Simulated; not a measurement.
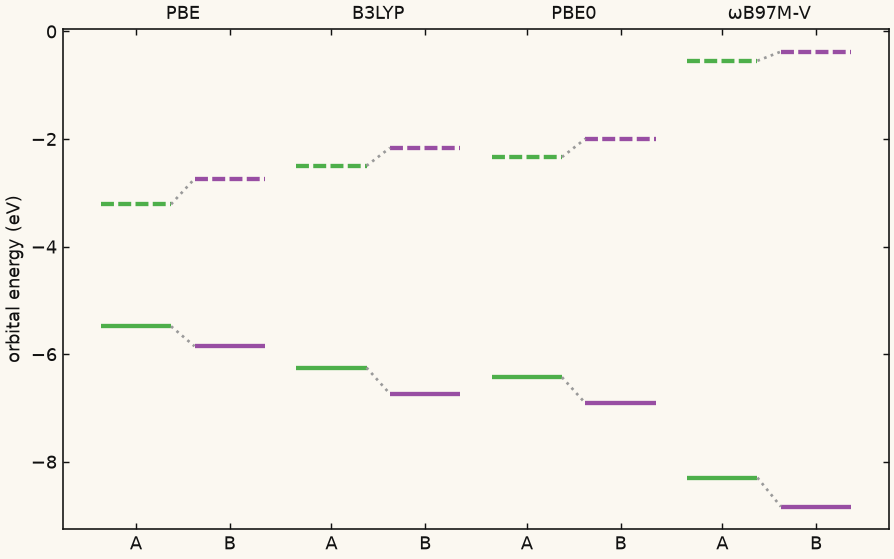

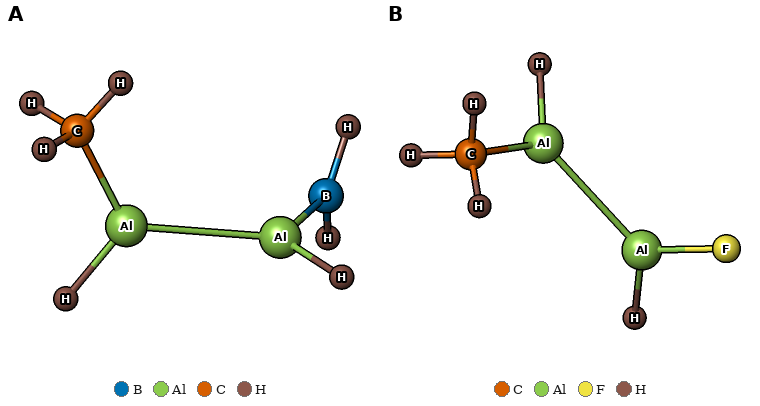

One change: A, CH₇Al₂B (SMILES [BH2][AlH][AlH][CH3]), becomes B, CH₅Al₂F (SMILES [CH3][AlH][AlH][F]). BH₂ on Al is replaced by F. HOMO (solid) and LUMO (dashed) computed in def2-TZVPP at PBE0-D4/def2-TZVP geometries, both minima by their frequencies, gas phase.

Q: What does the change do to HOMO and LUMO?

A: PBE: the HOMO falls by 0.37 eV, the LUMO rises by 0.47 eV, and the separation goes from 2.27 to 3.11 eV. B3LYP: the HOMO falls by 0.49 eV, the LUMO rises by 0.33 eV, and the separation goes from 3.75 to 4.57 eV. PBE0: the HOMO falls by 0.49 eV, the LUMO rises by 0.34 eV, and the separation goes from 4.09 to 4.92 eV. ωB97M-V: the HOMO falls by 0.54 eV, the LUMO rises by 0.17 eV, and the separation goes from 7.75 to 8.46 eV.

Q: Do the functionals agree on the effect?

A: They agree on the direction for both levels; the HOMO shift lies between −0.54 and −0.37 eV and the LUMO shift between 0.17 and 0.47 eV, while the separations themselves differ by up to 5.5 eV between functionals.

Note: one conformer of each flexible molecule.
